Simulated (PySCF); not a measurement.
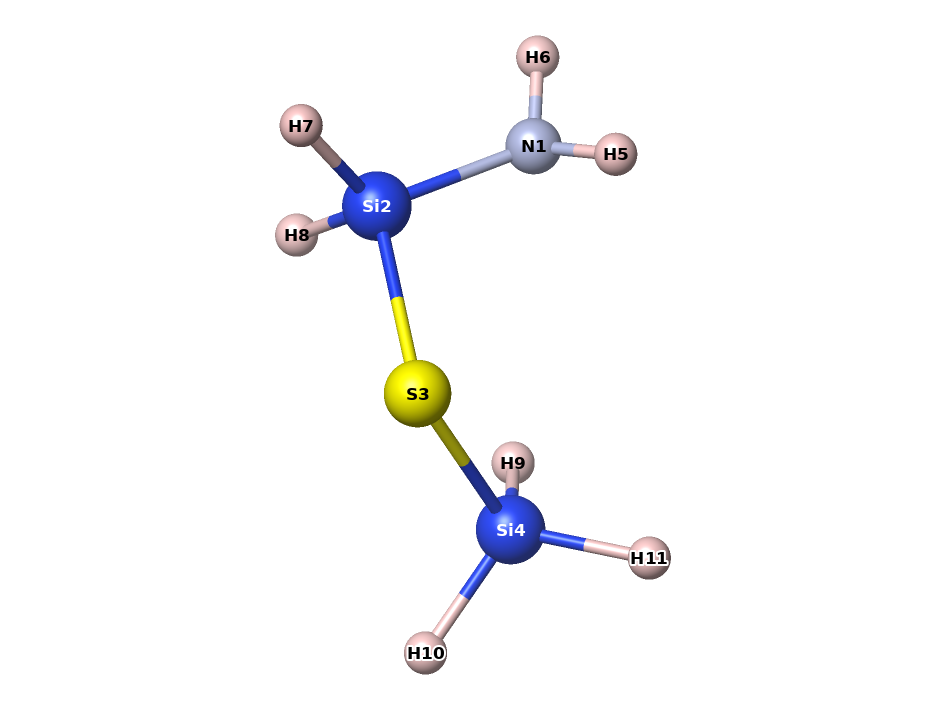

Geometry: an end point of a reaction path computed with GFN2-xTB. Electric field gradients from the ground-state density, B3LYP/pcJ-1 (PySCF 2.14.0), non-relativistic apart from any core potentials.

Give the largest field-gradient component, the quadrupole coupling constant and the asymmetry for 14N at N1 (Q = 20.44 mb), 33S at S3 (Q = −67.81 mb).

```tsv
atom	V_zz (a.u.)	e²qQ/h (MHz)	η
N1	−0.942	−4.52	0.31
S3	−1.530	24.4	0.85
```

The B3LYP/pcJ-1 indirect spin-spin coupling run behind this (11 atoms in its input) took 53 s on one thread (processor not recorded).
